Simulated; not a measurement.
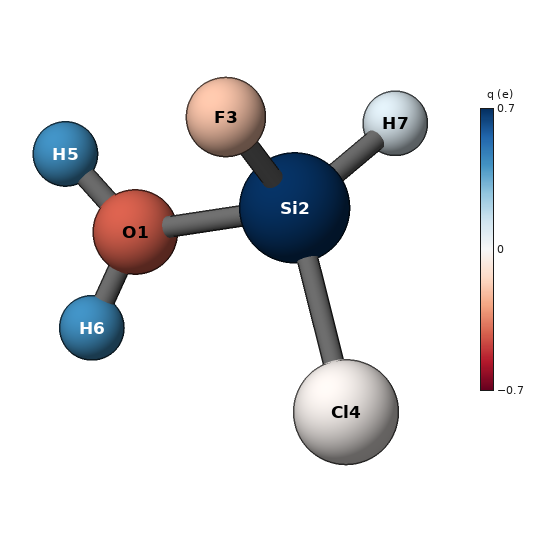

Atoms are coloured by their Mulliken charges. State: charge +1, singlet. The computed structure is the end point of a PBE0-D4/def2-TZVP optimisation. No frequency run is at hand to confirm it as a minimum. Method: RKS PBE0-D4/def2-TZVP.

Give the Mulliken charges atom by atom.

```tsv
atom	value (e)
O1	−0.42
Si2	0.69
F3	−0.20
Cl4	−0.03
H5	0.43
H6	0.43
H7	0.10
```

Mulliken values depend strongly on the basis set and can even reverse the polarity of a bond.

Cost: the PBE0-D4/def2-TZVP run behind this (7 atoms in its input) took 2.5 min on 2 threads of Arm Neoverse V1. The host was shared, so the time is rough. The program was a development build.
